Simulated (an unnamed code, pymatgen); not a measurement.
**Mg₃As: how the pattern answers P in place of As**

```cif
data_sample
_cell_length_a 5.86726
_cell_length_b 5.86726
_cell_length_c 6.19133
_cell_angle_alpha 90.0000
_cell_angle_beta 90.0000
_cell_angle_gamma 120.0000
_space_group_name_H-M_alt 'P6_3/mcm'
_space_group_IT_number 193
loop_
_space_group_symop_operation_xyz
  'x,y,z'
  '-x,-y,-z'
  'x-y,x,z+1/2'
  '-x+y,-x,-z+1/2'
  '-y,x-y,z'
  'y,-x+y,-z'
  '-x,-y,z+1/2'
  'x,y,-z+1/2'
  '-x+y,-x,z'
  'x-y,x,-z'
  'y,-x+y,z+1/2'
  '-y,x-y,-z+1/2'
  '-y,-x,-z'
  'y,x,z'
  '-x,-x+y,-z+1/2'
  'x,x-y,z+1/2'
  '-x+y,y,-z'
  'x-y,-y,z'
  'y,x,-z+1/2'
  '-y,-x,z+1/2'
  'x,x-y,-z'
  '-x,-x+y,z'
  'x-y,-y,-z+1/2'
  '-x+y,y,z+1/2'
loop_
_atom_site_label
_atom_site_type_symbol
_atom_site_fract_x
_atom_site_fract_y
_atom_site_fract_z
_atom_site_occupancy
  As1 As 0.000000 0.000000 0.000000 1
  Mg1 Mg 0.37687 0.000000 0.250000 1
```

The structure is made up (other elements in a known structure type) and was relaxed with DFT (r2SCAN) in that symmetry; it need not be stable.

Simulated with pymatgen: kinematic powder X-ray diffraction, neutral independent atoms without anomalous dispersion, Lorentz-polarisation factor of an unpolarised beam without monochromator; no thermal factor.

Radiation: Cr Kα (mean) X-rays, λ = 2.291 Å; lines of intensity 1 or more. Sites are counted in the order of the table. The series: P in place of As, at the fixed cell. At x = 0.4 the mixed sites hold 0.6 As, 0.4 P (multiplicity 2), and the other members scale with x.

Line positions don't change along the series; relative intensities do.

| 2θ (°) | hkl | x = 0 | 0.1 | 0.4 |
| --- | --- | --- | --- | --- |
| 26.06 | 100 | 100.0 | 100.0 | 100.0 |
| 43.44 | 002 | <1 | <1 | 1.4 |
| 45.97 | 110 | 9.0 | 8.2 | 5.1 |
| 51.20 | 111 | 30.5 | 35.0 | 56.8 |
| 51.35 | 102 | 62.0 | 63.8 | 71.8 |
| 53.60 | 200 | 38.2 | 40.0 | 47.8 |
| 65.09 | 112 | 52.2 | 55.0 | 67.3 |
| 71.36 | 202 | 8.1 | 7.6 | 5.8 |
| 73.23 | 210 | 17.6 | 17.8 | 18.5 |
| 77.29 | 211 | 3.6 | 4.1 | 6.7 |

Among lines that reach an intensity of 2 and stay in both lists, at x = 0.4 111 rises most in proportion (30.5 to 56.8) and 110 falls most (9.0 to 5.1). Each list is scaled to its own strongest line, so a change of that line moves all others; ratios of lines are what counts.

The contrast between As and P is 18 electrons for X-rays and 1.45 fm for neutrons (6.58 and 5.13 fm).

**Question.** A further sample has I(111) = 47.71 and I(110) = 6.18. What is x?

The ratio I(111)/I(110) runs 3.380 at 0, 4.294 at 0.1, 11.201 at 0.4. The sample's 7.720 interpolates to 0.284 on a logarithmic scale of the ratio; the value used was 0.3.

The same ends with neutrons of λ = 1.594 Å (no thermal factor), 2θ from 10° to 85°, the lines of either list (24 at most); a dash means under 2:

| 2θ (°) | hkl | x = 0 | 0.4 |
| --- | --- | --- | --- |
| 18.05 | 100 | 19.4 | 14.5 |
| 29.84 | 002 | 12.3 | 13.8 |
| 34.99 | 111 | 100.0 | 100.0 |
| 35.09 | 102 | 47.4 | 41.4 |
| 36.56 | 200 | 41.4 | 37.6 |
| 43.96 | 112 | 80.0 | 73.5 |
| 49.04 | 210 | 14.1 | 11.7 |
| 51.51 | 211 | 18.8 | 18.8 |
| 56.14 | 300 | 49.4 | 46.5 |
| 56.35 | 113 | 43.9 | 43.9 |
| 58.47 | 212 | 22.0 | 18.3 |
| 61.98 | 004 | 19.6 | 18.6 |
| 64.88 | 302 | 8.0 | 9.6 |
| 65.13 | 104 | 3.9 | 2.9 |
| 67.89 | 221 | 22.1 | 22.1 |
| 69.07 | 213 | 12.1 | 12.1 |
| 70.90 | 311 | 23.9 | 23.9 |
| 73.92 | 222 | 24.6 | 22.2 |
| 74.16 | 204 | 26.7 | 24.2 |
| 76.83 | 312 | 50.5 | 45.8 |
| 82.80 | 214 | 13.5 | 11.2 |
| 83.61 | 223 | 17.3 | 17.3 |

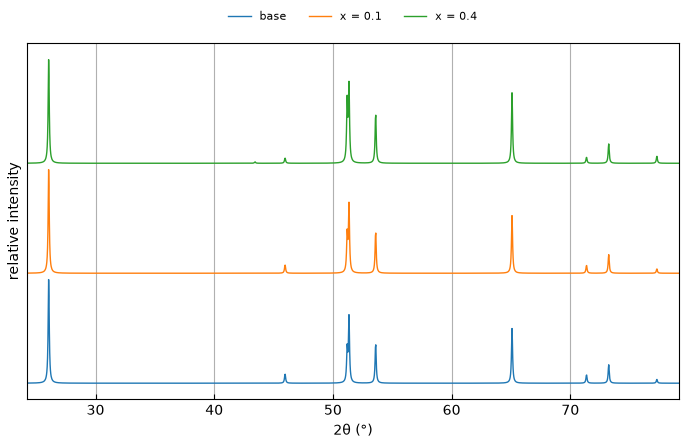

The series, stacked from the base upward.

Measured cost of this study's runs, whether or not they are used above (Mg3As), all on 4 threads of Intel Xeon Platinum 8488C (Sapphire Rapids), shared host:

| program | run | level | atoms | k-mesh | cutoff | runs | wall time |
| --- | --- | --- | --- | --- | --- | --- | --- |
| pymatgen | X-ray powder pattern | – | – | – | – | 4 | 1.2 to 2.3 s each |
| pymatgen | neutron powder pattern | – | – | – | – | 2 | 1.2 to 1.3 s each |
| unnamed code | cell relaxation | r2SCAN | 8 | 5×5×5 | 500 eV | 1 | 62 s |

[Logs are printed without paths, hosts, clocks, repeated set-up lines and the standing remarks that a program may print on its own settings, such as how far it seeks lower states.]

[A formula made up here can match a known compound.]
